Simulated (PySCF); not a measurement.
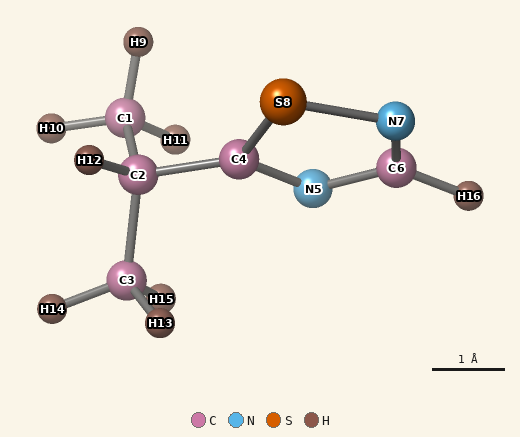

**Figure 1.** The input geometry (ball-and-stick view, seen at a tilt; atoms are numbered from 1 in the order of the input). Bond lengths as drawn: C–C 1.46 to 1.51 Å, C–H 1.08 to 1.18 Å, C–N 1.33 to 1.35 Å, C–S 1.71 Å and N–S 1.64 Å.

## NMR shielding calculation, with input and output: C₅H₈N₂S

The run: NMR shielding calculation of C₅H₈N₂S, SMILES CC(C)c1ncns1. Method and program: GIAO PBE0/pcSseg-1 NMR shielding, non-relativistic, gas phase (PySCF 2.14.0).

The geometry comes from this level: GFN2-xTB, MD frame at 625 fs, 300 K. It belongs to a series of runs on one base structure; here: MD frame at 625 fs, 300 K. Figures and captions count atoms from 1; the log counts them from 0 in places.

The input
```
{"job": {"kind": "nmr", "xc": "PBE0", "basis": "pcSseg-1", "pop": false}, "charge": 0, "multiplicity": 1}
C     -1.640900     1.410600     0.837200
C     -1.578100    -0.009500     1.217000
C     -2.353100    -0.844100     0.219000
C     -0.162800    -0.349700     1.058300
N      0.480300    -0.338500    -0.123700
C      1.745500    -0.732600     0.022600
N      2.184900    -1.024300     1.246200
S      0.941400    -0.794400     2.286700
H     -1.040400     2.061900     1.458000
H     -2.696300     1.763200     0.853000
H     -1.264800     1.592500    -0.197800
H     -1.973700    -0.289400     2.215200
H     -2.024600    -1.911700     0.310800
H     -3.433100    -0.991000     0.451100
H     -2.178500    -0.507600    -0.787900
H      2.423400    -0.899200    -0.925300
```

The first line tells a small driver script what to run in PySCF; the rest is the geometry in Å.

Hardware: 1 CPU thread, shared host.

Launch command:
```bash
OMP_NUM_THREADS=1 python <driver script> task.json out
```

What the program printed
```
coarse grid: 14144 points
cycle   1  E = -702.3652423495  dE =  1.327e+00  |g| = 4.783e-01  |ddm| = 3.794e+00
cycle   2  E = -702.3034356098  dE =  6.181e-02  |g| = 7.214e-01  |ddm| = 1.063e+00
cycle   3  E = -702.4168898884  dE = -1.135e-01  |g| = 1.306e-01  |ddm| = 6.934e-01
cycle   4  E = -702.4203767532  dE = -3.487e-03  |g| = 5.442e-02  |ddm| = 1.595e-01
cycle   5  E = -702.4210527653  dE = -6.760e-04  |g| = 1.817e-02  |ddm| = 6.425e-02
cycle   6  E = -702.4211225889  dE = -6.982e-05  |g| = 7.274e-03  |ddm| = 2.382e-02
cycle   7  E = -702.4211342918  dE = -1.170e-05  |g| = 1.962e-03  |ddm| = 7.078e-03
cycle   8  E = -702.4211351499  dE = -8.580e-07  |g| = 4.287e-04  |ddm| = 1.731e-03
final grid: 132752 points
cycle   9  E = -702.4677283442  dE = -3.374e-05  |g| = 9.863e-03  |ddm| = 3.231e-02
cycle  10  E = -702.4676924557  dE =  3.589e-05  |g| = 1.525e-02  |ddm| = 2.354e-02
cycle  11  E = -702.4677513315  dE = -5.888e-05  |g| = 2.399e-03  |ddm| = 1.697e-02
cycle  12  E = -702.4677527254  dE = -1.394e-06  |g| = 4.922e-04  |ddm| = 2.478e-03
cycle  13  E = -702.4677527678  dE = -4.232e-08  |g| = 2.206e-04  |ddm| = 5.498e-04
cycle  14  E = -702.4677527778  dE = -1.005e-08  |g| = 7.531e-05  |ddm| = 2.463e-04
cycle  15  E = -702.4677527790  dE = -1.219e-09  |g| = 2.818e-05  |ddm| = 8.646e-05
cycle  16  E = -702.4677527792  dE = -1.792e-10  |g| = 4.410e-06  |ddm| = 2.686e-05
```

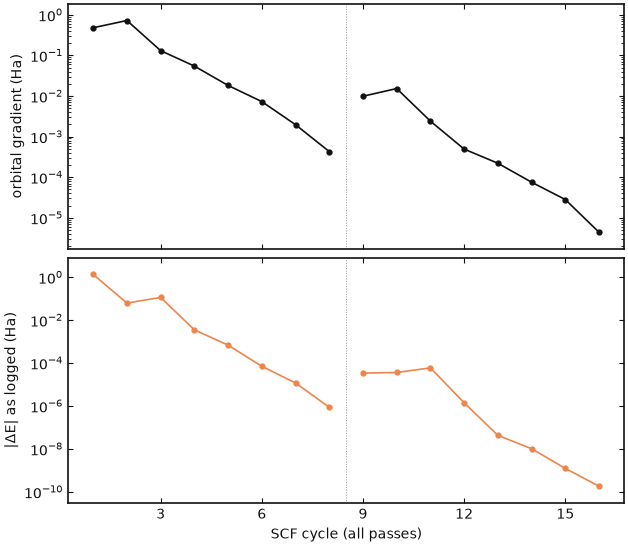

**Figure 2.** Convergence of the self-consistent field: orbital gradient and size of the energy change against the SCF cycle. The dotted line marks the change from a coarse to the final integration grid. The first 8 cycles use a coarse grid, the final grid takes over at cycle 9, and the field converges after 16 cycles in all.

```
converged SCF energy = -702.4677527792

GIAO shielding tensors (ppm)
atom      isotropic    diamagn.    paramagn.     s11        s22        s33       span
  0 C      157.955     245.459     -87.504    137.866    153.249    182.748     44.882
  1 C      155.455     248.337     -92.881    145.262    153.247    167.857     22.595
  2 C      158.502     247.075     -88.573    141.258    149.991    184.259     43.001
  3 C      -26.709     264.356    -291.065   -118.999    -52.446     91.317    210.316
  4 N      -78.578     329.506    -408.085   -335.613   -106.773    206.650    542.263
  5 C       14.389     253.824    -239.435    -61.811     24.603     80.376    142.187
  6 N      -50.338     332.344    -382.682   -238.098    -84.014    171.098    409.197
  7 S       97.153    1058.440    -961.286   -100.177    128.528    263.109    363.286
  8 H       30.417      29.439       0.977     26.068     28.604     36.578     10.511
  9 H       29.587      27.854       1.734     25.531     26.324     36.907     11.376
 10 H       29.014      28.877       0.137     24.522     28.580     33.940      9.419
 11 H       27.977      31.604      -3.627     23.233     27.312     33.384     10.151
 12 H       29.703      29.935      -0.232     25.504     28.468     35.137      9.633
 13 H       29.435      28.043       1.392     25.359     26.426     36.520     11.162
 14 H       29.879      29.919      -0.040     25.548     28.677     35.414      9.866
 15 H       21.340      26.792      -5.452     17.168     22.293     24.560      7.391
```

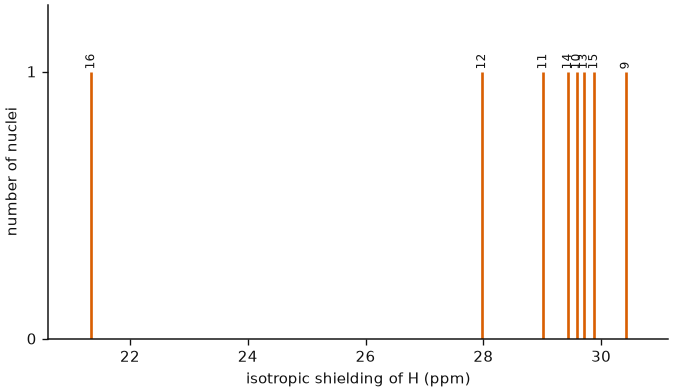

**Figure 3.** Isotropic shieldings of the hydrogen nuclei in this fixed geometry, labelled by atom number; shielding grows to the right, so chemical shift grows to the left. The least shielded is H16 (21.3 ppm), the most shielded H9 (30.4 ppm).

Results in brief

| quantity | value |
| --- | --- |
| outcome | converged |
| total energy | −702.467753 hartree |
| HOMO | −7.78 eV |
| LUMO | −1.22 eV |
| dipole moment | 2.43 D |
| isotropic shielding, C | −26.7 to 158.5 ppm |
| isotropic shielding, N | −78.6 to −50.3 ppm |
| isotropic shielding, S | 97.2 ppm |
| isotropic shielding, H | 21.3 to 30.4 ppm |
| wall time | 73 s |
| peak memory | 0.86 GiB |

Hardware: one thread of Intel Xeon at 2.5 GHz. The machine was shared with other jobs.
